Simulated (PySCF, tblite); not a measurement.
# C7H7NO2: geometry, infrared bands and NMR shifts

What infrared bands and NMR shifts should C7H7NO2 (`C=C1C=C1NC(=O)CC=O`) show?

The runs use tblite 0.8.0 and PySCF 2.14.0, with density-fitted response routines of our own; the level of theory stands in each step. All values are computed, except where a source is named. Atoms count from 0, in the outputs and in this text.

## (1) The starting structure

17 atoms, charge 0, multiplicity 1; geometry from: force field or distance geometry start.

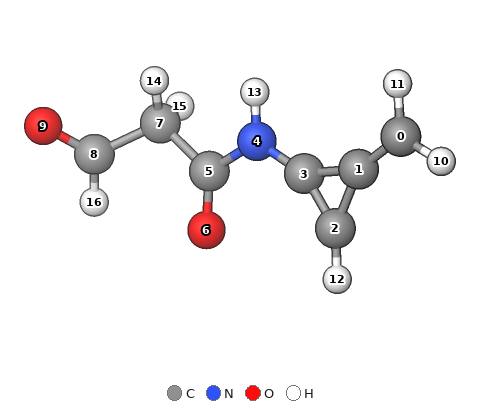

As it starts; carbon grey, nitrogen blue, oxygen red, hydrogen white, atoms numbered.

## (2) Geometry optimisation with GFN2-xTB

The job: settings as JSON, then the geometry in Å.

```
{"job": {"kind": "relax", "xc": "GFN2-xTB", "basis": "xTB"}, "charge": 0, "multiplicity": 1}
C     -3.635100     0.565000     0.950000
C     -2.616900    -0.141000     0.559700
C     -2.048800    -1.359300     0.139700
C     -1.284100    -0.303800     0.276900
N     -0.095800     0.263800     0.238400
C      1.051500    -0.391800    -0.162400
O      1.112800    -1.570800    -0.489600
C      2.290200     0.484600    -0.116000
C      3.317900     0.060900    -1.126000
O      3.933000     0.873200    -1.804300
H     -4.636300     0.125800     1.004800
H     -3.539300     1.609300     1.220500
H     -2.104500    -2.371200    -0.127200
H     -0.041900     1.242600     0.486500
H      2.014900     1.534900    -0.301200
H      2.724500     0.399400     0.889500
H      3.551000    -1.009600    -1.170300
```

Run with:

```bash
> OMP_NUM_THREADS=1 python probes_run.py task.json out
```

This one command runs all jobs of the session in turn.

Log:

```text
step      E/eV     max force
  0    -801.74735    3.365
  1    -801.80086    3.701
  2    -801.98378    0.853
  3    -802.00042    0.903
  4    -802.01835    0.334
  5    -802.02827    0.285
  6    -802.03455    0.407
  7    -802.03932    0.191
  8    -802.04297    0.151
  9    -802.04491    0.130
 10    -802.04600    0.086
 11    -802.04733    0.088
 12    -802.04875    0.087
 13    -802.04943    0.071
 14    -802.04996    0.052
 15    -802.05024    0.044
 16    -802.05045    0.038
 17    -802.05066    0.042
 18    -802.05092    0.053
 19    -802.05121    0.049
 20    -802.05148    0.040
 21    -802.05169    0.036
 22    -802.05185    0.040
 23    -802.05199    0.037
 24    -802.05215    0.036
 25    -802.05233    0.031
 26    -802.05252    0.035
 27    -802.05270    0.033
 28    -802.05289    0.035
 29    -802.05311    0.040
 30    -802.05339    0.050
 31    -802.05370    0.047
 32    -802.05399    0.049
 33    -802.05429    0.049
 34    -802.05465    0.049
 35    -802.05513    0.057
 36    -802.05569    0.058
 37    -802.05621    0.053
 38    -802.05654    0.037
 39    -802.05673    0.028
 40    -802.05688    0.029
 41    -802.05704    0.031
 42    -802.05719    0.033
 43    -802.05733    0.031
 44    -802.05745    0.032
 45    -802.05756    0.027
 46    -802.05766    0.022
 47    -802.05774    0.023
 48    -802.05781    0.021
 49    -802.05786    0.020
 50    -802.05791    0.017
 51    -802.05795    0.014
 52    -802.05799    0.016
 53    -802.05805    0.019
 54    -802.05813    0.022
 55    -802.05824    0.029
 56    -802.05838    0.033
 57    -802.05855    0.042
 58    -802.05871    0.039
 59    -802.05886    0.041
 60    -802.05904    0.040
 61    -802.05929    0.046
 62    -802.05968    0.073
 63    -802.06014    0.075
 64    -802.06059    0.047
 65    -802.06096    0.051
 66    -802.06136    0.062
 67    -802.06186    0.074
 68    -802.06246    0.070
 69    -802.06286    0.098
 70    -802.06328    0.052
 71    -802.06365    0.050
 72    -802.06445    0.073
 73    -802.06520    0.076
 74    -802.06631    0.117
 75    -802.06620    0.290
 76    -802.06632    0.516
 77    -802.06825    0.148
 78    -802.06957    0.145
 79    -802.07019    0.079
 80    -802.07142    0.064
 81    -802.07220    0.072
 82    -802.07135    0.490
 83    -802.07377    0.093
 84    -802.07454    0.066
 85    -802.07467    0.405
 86    -802.07596    0.039
 87    -802.07631    0.060
 88    -802.07714    0.124
 89    -802.07756    0.072
 90    -802.07874    0.088
 91    -802.07983    0.125
 92    -802.08178    0.192
 93    -802.08292    0.265
 94    -802.08507    0.233
 95    -802.08756    0.161
 96    -802.08870    0.136
 97    -802.09035    0.064
 98    -802.09170    0.234
 99    -802.09313    0.094
100    -802.09482    0.115
101    -802.09639    0.143
102    -802.09892    0.136
103    -802.10002    0.668
104    -802.10054    0.652
105    -802.10837    0.360
106    -802.10970    0.306
107    -802.11216    0.114
108    -802.11375    0.116
109    -802.11592    0.129
110    -802.11711    0.115
111    -802.11793    0.148
112    -802.11894    0.127
113    -802.11978    0.190
114    -802.11994    0.071
115    -802.12054    0.053
116    -802.12104    0.142
117    -802.12174    0.147
118    -802.12279    0.145
119    -802.12363    0.090
120    -802.12458    0.085
121    -802.12577    0.098
122    -802.12711    0.109
123    -802.12837    0.090
124    -802.12959    0.221
125    -802.13121    0.176
126    -802.13345    0.263
127    -802.13600    0.187
128    -802.13871    0.254
129    -802.14192    0.160
130    -802.14469    0.272
131    -802.14757    0.151
132    -802.14804    0.470
133    -802.15115    0.122
134    -802.15261    0.099
135    -802.15577    0.130
136    -802.15761    0.155
137    -802.15971    0.099
138    -802.16089    0.085
139    -802.16194    0.117
140    -802.16274    0.087
141    -802.16364    0.065
142    -802.16416    0.047
143    -802.16463    0.041
144    -802.16500    0.047
145    -802.16540    0.060
146    -802.16576    0.063
147    -802.16610    0.052
148    -802.16640    0.052
149    -802.16662    0.045
150    -802.16684    0.041
151    -802.16699    0.038
152    -802.16712    0.019
153    -802.16717    0.019
154    -802.16726    0.026
155    -802.16732    0.029
156    -802.16739    0.034
157    -802.16744    0.029
158    -802.16748    0.027
159    -802.16752    0.025
160    -802.16758    0.022
161    -802.16770    0.032
162    -802.16786    0.038
163    -802.16802    0.031
164    -802.16812    0.018
165    -802.16817    0.017
166    -802.16822    0.018
167    -802.16827    0.018
168    -802.16831    0.013
169    -802.16834    0.013
170    -802.16836    0.011
171    -802.16838    0.013
172    -802.16841    0.016
173    -802.16846    0.019
174    -802.16851    0.015
175    -802.16854    0.012
176    -802.16856    0.016
177    -802.16858    0.020
178    -802.16859    0.022
179    -802.16861    0.021
180    -802.16863    0.015
181    -802.16865    0.010
```

The steps of the relaxation: (not every step is listed)

```
step  energy from step 0 (eV)  largest force (eV/Å)
   0                   0.0000                3.3655
   1                  -0.0535                3.7008
   2                  -0.2364                0.8526
   3                  -0.2531                0.9030
   4                  -0.2710                0.3336
   5                  -0.2809                0.2853
   6                  -0.2872                0.4070
   7                  -0.2920                0.1909
   8                  -0.2956                0.1515
  24                  -0.3048                0.0359
  40                  -0.3095                0.0286
  56                  -0.3110                0.0326
  72                  -0.3171                0.0735
  88                  -0.3298                0.1244
 104                  -0.3532                0.6516
 120                  -0.3772                0.0852
 136                  -0.4103                0.1550
 152                  -0.4198                0.0189
 168                  -0.4210                0.0126
 176                  -0.4212                0.0156
 177                  -0.4212                0.0203
 178                  -0.4212                0.0222
 179                  -0.4213                0.0206
 180                  -0.4213                0.0146
 181                  -0.4213                0.0097
```

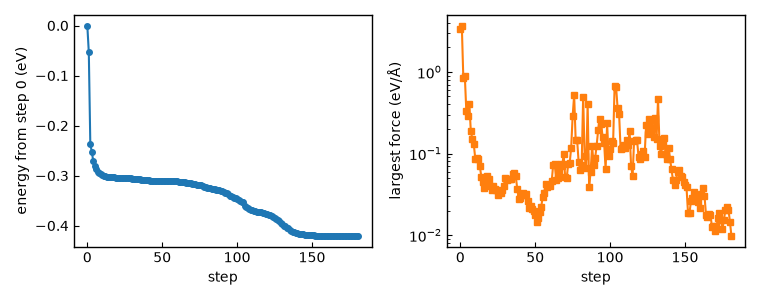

Energy and largest force along the relaxation.

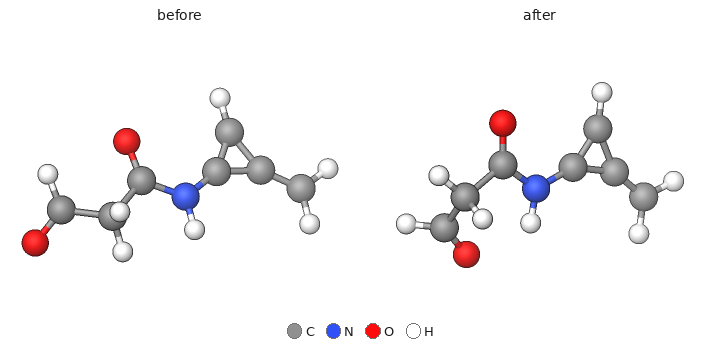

The geometry before (left) and after (right).

Distances of close pairs at the start and the end, largest changes first:

```
  bond  before (Å)  after (Å)  change (Å)
 C1–C3       1.372      1.445      +0.073
 C1–C2       1.408      1.451      +0.043
 C3–N4       1.317      1.355      +0.037
 C5–O6       1.225      1.203      -0.022
 C8–O9       1.224      1.203      -0.021
 C2–C3       1.311      1.332      +0.021
 C5–C7       1.518      1.539      +0.021
C0–H10       1.095      1.076      -0.019
```

The final coordinates are the input of the step that follows.

## (3) Harmonic vibrations with GFN2-xTB

The job: settings as JSON, then the geometry in Å.

```
{"job": {"kind": "ir", "xc": "GFN2-xTB", "basis": "xTB"}, "charge": 0, "multiplicity": 1}
C     -3.522820     0.784996     0.206624
C     -2.529094    -0.053025     0.383593
C     -1.964510    -1.346707     0.720639
C     -1.119800    -0.371675     0.390139
N      0.151439     0.061340     0.210440
C      1.237303    -0.762200     0.313953
O      1.187122    -1.935052     0.577575
C      2.567524    -0.022203     0.087899
C      2.556085     0.740547    -1.202307
O      1.752602     1.593216    -1.474759
H     -4.543817     0.480063     0.353821
H     -3.353886     1.804522    -0.093947
H     -2.109551    -2.355676     1.016655
H      0.289850     1.005912    -0.141104
H      2.673834     0.683359     0.915985
H      3.377488    -0.748049     0.123277
H      3.343233     0.452662    -1.919369
```

Log:

```text
mode    cm-1     km/mol
  1      52.2      2.33
  2      73.9      0.09
  3      81.6      8.41
  4      93.1     13.47
  5     110.7     28.27
  6     198.3      2.23
  7     234.7      2.83
  8     330.0      0.81
  9     340.3      0.49
 10     433.0      4.09
 11     459.8      3.19
 12     519.5     31.91
 13     564.9     11.90
 14     633.8     47.48
 15     643.7     22.42
 16     667.8     51.16
 17     712.6     15.22
 18     793.7     36.10
 19     808.9     15.96
 20     854.7     12.60
 21     920.8     20.90
 22     933.6      6.18
 23     971.6     18.53
 24     986.0     26.60
 25    1010.7    106.12
 26    1044.8     11.25
 27    1095.0      3.56
 28    1143.0    254.80
 29    1167.9      4.05
 30    1255.7     45.72
 31    1365.6     86.38
 32    1380.2    398.53
 33    1424.2      0.91
 34    1425.6     11.99
 35    1686.1    251.75
 36    1756.9    388.17
 37    1766.3    438.73
 38    2001.5     98.66
 39    2817.5    103.32
 40    2965.6      1.97
 41    3039.6      4.40
 42    3101.0     21.67
 43    3120.9     35.87
 44    3242.5      1.40
 45    3309.1     81.35
```

Which atoms move in the most intense modes:

```
cm⁻¹  km/mol                                atoms
1011   106.1           C7 34 %, H15 26 %, C8 25 %
1143   254.8  C5 40 %, H13 19 %, C7 10 %, N4 10 %
1380   398.5           H13 37 %, N4 32 %, C5 12 %
1686   251.8   C3 40 %, C1 19 %, C0 17 %, C2 17 %
1757   388.2                     C8 57 %, O9 38 %
1766   438.7                     C5 61 %, O6 34 %
2002    98.7   C1 47 %, C3 26 %, C0 12 %, C2 10 %
2818   103.3                             H16 93 %
```

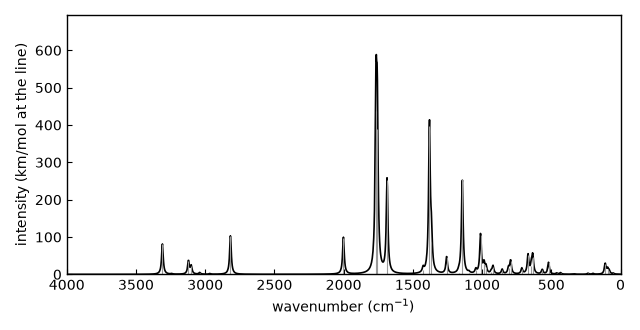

The infrared spectrum from these modes, unscaled. Lines are broadened to a width of 14 cm⁻¹ (Lorentzian).

## (4) Shielding tensors: PBE0/pcSseg-1

The job, as its differences from that of step 3:

```diff
@@ -1,2 +1,2 @@
-{"job": {"kind": "ir", "xc": "GFN2-xTB", "basis": "xTB"}, "charge": 0, "multiplicity": 1}
+{"job": {"kind": "nmr", "xc": "PBE0", "basis": "pcSseg-1"}, "charge": 0, "multiplicity": 1}
 C     -3.522820     0.784996     0.206624
```

Method: GIAO PBE0/pcSseg-1 NMR shielding, non-relativistic, gas phase.

Log:

```text
coarse grid: 15176 points
cycle   1  E = -475.1034115733  dE =  2.148e+00  |g| = 1.146e+00  |ddm| = 3.998e+00
cycle   2  E = -474.1463840244  dE =  9.570e-01  |g| = 2.487e+00  |ddm| = 3.106e+00
cycle   3  E = -475.3646081279  dE = -1.218e+00  |g| = 2.097e-01  |ddm| = 2.354e+00
cycle   4  E = -475.3721529924  dE = -7.545e-03  |g| = 1.191e-01  |ddm| = 2.633e-01
cycle   5  E = -475.3748191057  dE = -2.666e-03  |g| = 4.878e-02  |ddm| = 1.287e-01
cycle   6  E = -475.3753165037  dE = -4.974e-04  |g| = 1.058e-02  |ddm| = 4.512e-02
cycle   7  E = -475.3753363741  dE = -1.987e-05  |g| = 4.152e-03  |ddm| = 1.106e-02
cycle   8  E = -475.3753399310  dE = -3.557e-06  |g| = 1.213e-03  |ddm| = 4.544e-03
final grid: 149472 points
cycle   9  E = -475.4548342134  dE = -1.137e-05  |g| = 1.528e-02  |ddm| = 3.846e-02
cycle  10  E = -475.4547047542  dE =  1.295e-04  |g| = 3.049e-02  |ddm| = 3.189e-02
cycle  11  E = -475.4548787200  dE = -1.740e-04  |g| = 2.191e-03  |ddm| = 2.183e-02
cycle  12  E = -475.4548798105  dE = -1.091e-06  |g| = 4.292e-04  |ddm| = 2.218e-03
cycle  13  E = -475.4548798473  dE = -3.672e-08  |g| = 1.916e-04  |ddm| = 5.481e-04
cycle  14  E = -475.4548798552  dE = -7.949e-09  |g| = 6.378e-05  |ddm| = 2.000e-04
cycle  15  E = -475.4548798560  dE = -8.280e-10  |g| = 1.600e-05  |ddm| = 6.007e-05
converged SCF energy = -475.4548798560

GIAO shielding tensors (ppm)
atom      isotropic    diamagn.    paramagn.     s11        s22        s33       span
  0 C      127.344     257.197    -129.853     59.699    141.613    180.719    121.021
  1 C       66.284     260.490    -194.206    -58.090     55.253    201.688    259.778
  2 C       76.949     257.283    -180.334     -5.407     52.795    183.460    188.867
  3 C       49.045     242.063    -193.018    -61.131     41.066    167.200    228.331
  4 N      116.233     335.608    -219.374     -8.181    172.340    184.541    192.721
  5 C       24.660     245.891    -221.231    -71.790     60.756     85.015    156.805
  6 O     -141.308     400.911    -542.218   -491.262   -241.641    308.980    800.241
  7 C      132.398     256.747    -124.349    112.350    127.369    157.475     45.125
  8 C      -20.398     246.738    -267.137   -111.732    -51.468    102.005    213.737
  9 O     -357.722     405.380    -763.102   -991.648   -451.851    370.333   1361.981
 10 H       27.980      26.616       1.364     24.694     26.957     32.291      7.597
 11 H       27.947      33.536      -5.589     24.646     27.155     32.040      7.394
 12 H       24.940      34.727      -9.787     23.910     24.261     26.649      2.739
 13 H       22.307      35.863     -13.556     14.862     24.826     27.233     12.370
 14 H       28.342      29.918      -1.576     25.634     27.534     31.859      6.225
 15 H       27.935      29.722      -1.787     25.538     27.132     31.135      5.597
 16 H       21.415      25.892      -4.477     19.363     20.427     24.454      5.091
```

It took 42 s on 1 thread of Arm Neoverse V2, shared host; peak memory 0.9 GiB.

The references, computed at this level on geometries of the same kind, shield at (ppm): 1H TMS 31.72, 13C TMS 186.9, 15N NH3 267.7, 17O H2O 336.1. Their shielding less the atom's gives the shift. The references are single molecules in the gas phase, so shifts against H2O, NH3 or PH3 are not on the usual liquid scales. Atoms listed in one row are averaged.

```
   atoms                                                  environment  σ (ppm)  δ (ppm)  δ scaled to CDCl3
      C8                                     aldehyde carbonyl carbon    -20.4    207.3              200.4
      C5                                        amide carbonyl carbon     24.7    162.3              156.5
      C3                               alkene carbon bearing nitrogen     49.0    137.9              132.7
      C1                              fully substituted alkene carbon     66.3    120.6              115.8
      C2                β carbon of an enol-ether or enamine type C=C     76.9    110.0              105.4
      C0                                         terminal =CH2 carbon    127.3     59.6               56.2
      C7                                      sp3 CH2 α to a carbonyl    132.4     54.5               51.3
     H16                      hydrogen on an aldehyde carbonyl carbon    21.41    10.30               9.82
     H13                           hydrogen on an amide-type nitrogen    22.31     9.41                  –
     H12  hydrogen on a β carbon of an enol-ether or enamine type C=C    24.94     6.78               6.49
     H11                           hydrogen on a terminal =CH2 carbon    27.95     3.77               3.66
     H10                           hydrogen on a terminal =CH2 carbon    27.98     3.74               3.63
H14, H15                       hydrogen on an sp3 CH2 α to a carbonyl    28.14     3.58               3.48
      N4                                          amide-type nitrogen    116.2    151.5                  –
      O9                                              aldehyde oxygen   -357.7    693.8                  –
      O6                                   amide-type carbonyl oxygen   -141.3    477.4                  –
```

The scaled column applies a straight-line fit of computed shieldings to shifts measured in CDCl3 (root-mean-square error 0.16 ppm for H, 1.9 ppm for C).

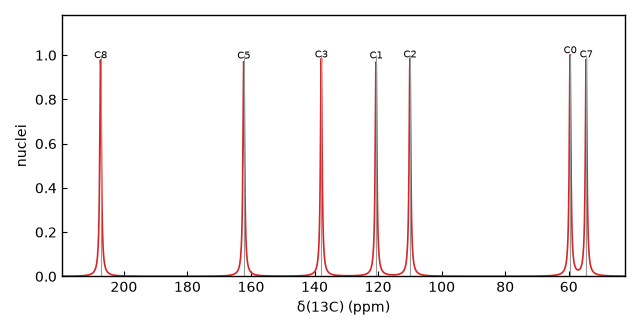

13C lines at the computed shifts, without couplings. Lines are broadened to a width of 0.61 ppm (Lorentzian).

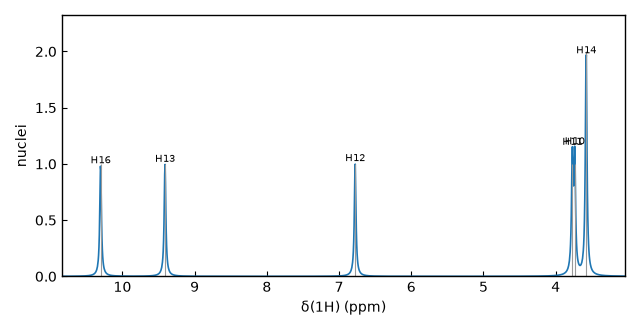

1H lines at the computed shifts, without couplings. Lines are broadened to a width of 0.03 ppm (Lorentzian).

The run also stored atomic charges by several schemes (e):

```
atoms  Mulliken    IAO  Hirshfeld  ESP fit
   C0     -0.18  -0.47      -0.19    -0.88
   C1     -0.08   0.04      -0.02     0.26
   C2     -0.06  -0.17      -0.04    -0.30
   C3      0.18   0.12       0.06     0.22
   N4     -0.49  -0.31      -0.08    -0.55
   C5      0.41   0.45       0.19     0.74
   O6     -0.37  -0.44      -0.25    -0.52
   C7     -0.27  -0.38      -0.08    -0.52
   C8      0.24   0.27       0.15     0.56
   O9     -0.36  -0.38      -0.20    -0.49
```

IAO charges:

C0 -0.47; C1 0.04; C2 -0.17; C3 0.12; N4 -0.31; C5 0.45; O6 -0.44; C7 -0.38; C8 0.27; O9 -0.38; H10 0.15; H11 0.15; H12 0.19; H13 0.30; H14 0.19; H15 0.18; H16 0.12

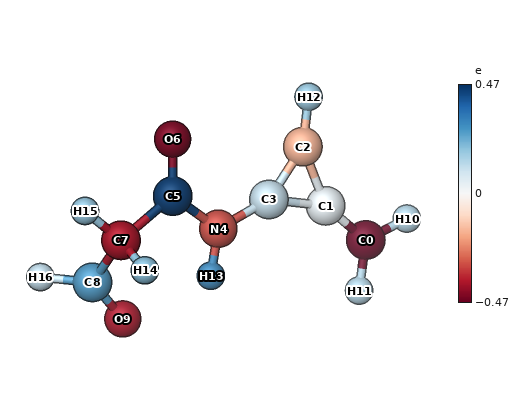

IAO charges, as colours on the atoms.

Mayer bond orders: C0–C1 1.98, C1–C2 0.86, C2–C3 1.54, C3–N4 1.13, N4–C5 1.07, C5–O6 2.01, C5–C7 0.96, C7–C8 0.97, C8–O9 1.96, C3–C1 0.94.

Ring of atoms C1, C2, C3: NICS(0) -26.6, NICS(1) -7.6, NICS(1)zz -10.9 ppm.

In rings of three or four atoms NICS is ruled by the nearby σ bonds, so it says little on aromaticity.

The fields below are evaluated on a grid from the run's orbitals.

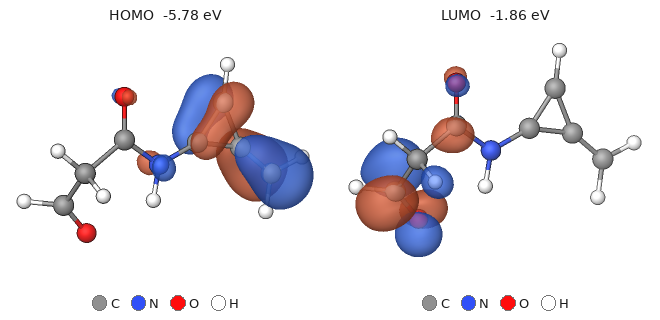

Frontier orbitals at PBE0/pcSseg-1; each surface holds 70 % of the orbital's density, blue and red mark the sign.

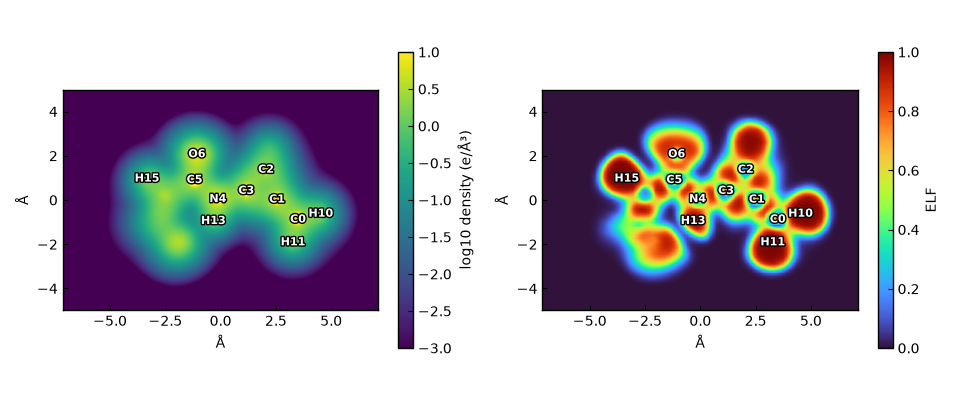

Density (left) and ELF (right) in a plane through or near 11 of the atoms.

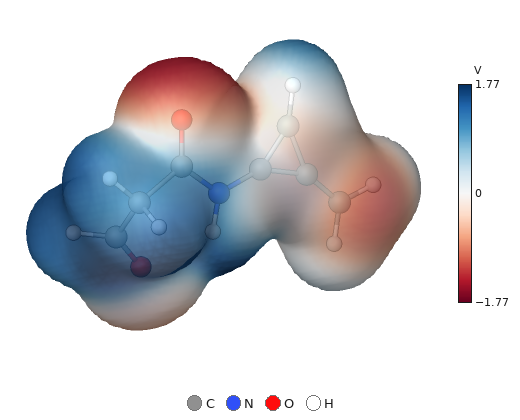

Electrostatic potential on the surface of density 0.002 e/bohr³; red is low, blue high. It runs from -1.38 V near O6 to 1.77 V near C8.

## (5) What came out

| quantity | value |
| --- | --- |
| strongest single infrared mode (GFN2-xTB) | 1766 cm⁻¹, 439 km/mol |
| zero-point energy (GFN2-xTB) | 76.5 kcal/mol |
| 13C shifts against TMS (PBE0/pcSseg-1) | 207.3, 162.3, 137.9, 120.6, 110.0, 59.6, 54.5 ppm |
| 1H shifts against TMS (PBE0/pcSseg-1) | 10.30, 9.41, 6.78, 3.77, 3.74, 3.58 ppm |
| 15N shifts against NH3 (PBE0/pcSseg-1) | 151.5 ppm |
| 17O shifts against H2O (PBE0/pcSseg-1) | 693.8, 477.4 ppm |
| surface potential, least and greatest | -1.38 V and 1.77 V |

What this shows: Over 181 steps the energy fell by 0.421 eV; of the bonded pairs, C1–C3 changed most, 1.372 to 1.445 Å. All 45 modes are real, so the xTB geometry is a minimum. The strongest single mode, at 1766 cm⁻¹, moves mainly C5 and O6. GFN2-xTB is a fitted tight-binding method: band positions and strengths are rough. Its intensities can rank the bands wrongly. The most deshielded carbon is C8 (aldehyde carbonyl carbon), at 207.3 ppm: low-lying n→π* states of the double bond to the heteroatom give a large paramagnetic term (-267 ppm). The most deshielded hydrogen is H16 (hydrogen on an aldehyde carbonyl carbon), at 10.30 ppm: deshielded by the polar, anisotropic C=O bond. At PBE0/pcSseg-1: Shielding is most anisotropic at O9 (span 1362 ppm, paramagnetic term -763 ppm). By nearest atom (PBE0/pcSseg-1), the HOMO sits on C0 38 %; C1, C2 about 16 % each and the LUMO on C8 40 %; O9 28 %.
